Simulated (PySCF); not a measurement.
| atom | x (Å) | y (Å) | z (Å) |
| --- | --- | --- | --- |
| C | -2.6580 | -0.1251 | 0.4025 |
| C | -2.4515 | 0.0668 | -0.9297 |
| O | -1.1395 | 0.1395 | -1.2062 |
| C | -0.4811 | -0.0076 | -0.0334 |
| C | 0.9547 | 0.0283 | -0.0207 |
| C | 1.8384 | 0.1976 | -1.0545 |
| O | 3.0873 | 0.1576 | -0.5442 |
| C | 2.9139 | -0.0327 | 0.7674 |
| N | 1.6822 | -0.1167 | 1.1370 |
| C | -1.3757 | -0.1745 | 0.9920 |
| H | -3.6016 | -0.2188 | 0.8999 |
| H | -3.1307 | 0.1638 | -1.7536 |
| H | 1.7137 | 0.3434 | -2.1063 |
| H | 3.7727 | -0.1007 | 1.4042 |
| H | -1.1292 | -0.3129 | 2.0237 |

Geometry: GFN2-xTB.

The calculation used CAM-B3LYP/def2-SVPD, SCF density, gas phase (PySCF 2.14.0).

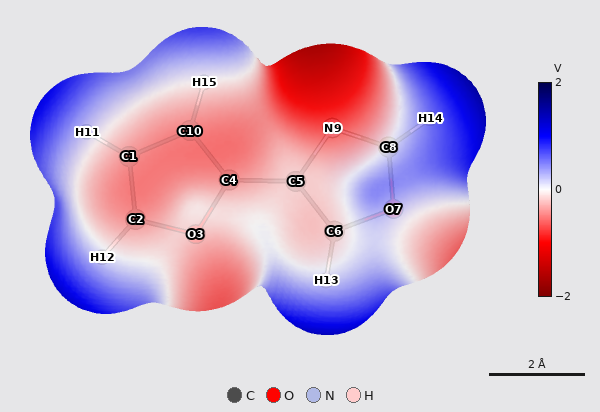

C7H5NO2 (SMILES c1coc(-c2cocn2)c1). The electrostatic potential painted on the density surface at 0.002 e/bohr³, seen at a tilt; red is negative and blue positive.

Where is the surface potential most negative and most positive?

Answer. The most negative region (about −1.5 V, or −35 kcal/mol for a unit charge) lies over N9, the most positive (about +1.4 V, or +32 kcal/mol for a unit charge) over H14. N9 is a likely acceptor of a hydrogen bond.

What dipole moment does the calculation give?

Answer. Its dipole moment is 0.70 D.

A run of the TDDFT CAM-B3LYP/def2-SVPD calculation behind this (15 atoms in its input) took 98 s of wall time on one thread of Intel Xeon at 2.7 GHz, with a peak memory of 1.2 GiB. The host was shared, so the time is rough.
